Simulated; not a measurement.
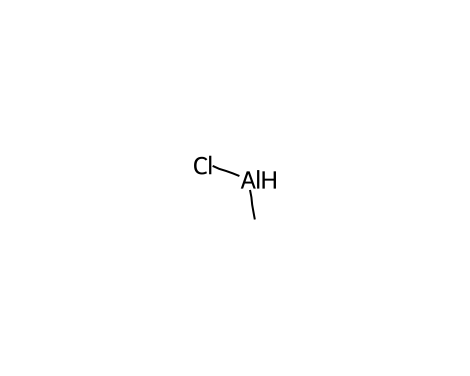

The drawing above gives the connectivity. The geometry was computed by an optimisation with PBE-D4/def2-SVP. No frequency run is at hand to confirm it as a minimum.

Describe the 3D structure.

The molecule is CH4AlCl. Its SMILES string is `[CH3][AlH][Cl]`. This geometry has Cs symmetry. Coordination: 1 C tetrahedral; 1 Al trigonal planar.

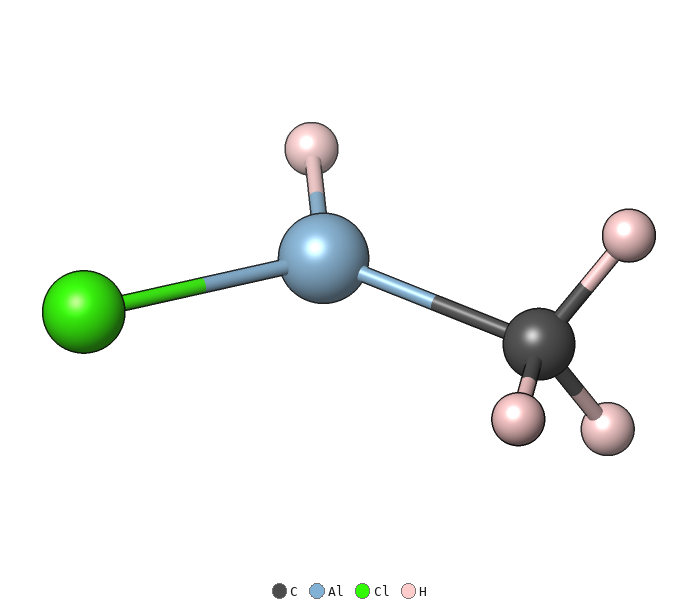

Cost: the run behind this (7 atoms in its input) took 5 s of wall time on 2 threads (processor not recorded). The program was a development build.
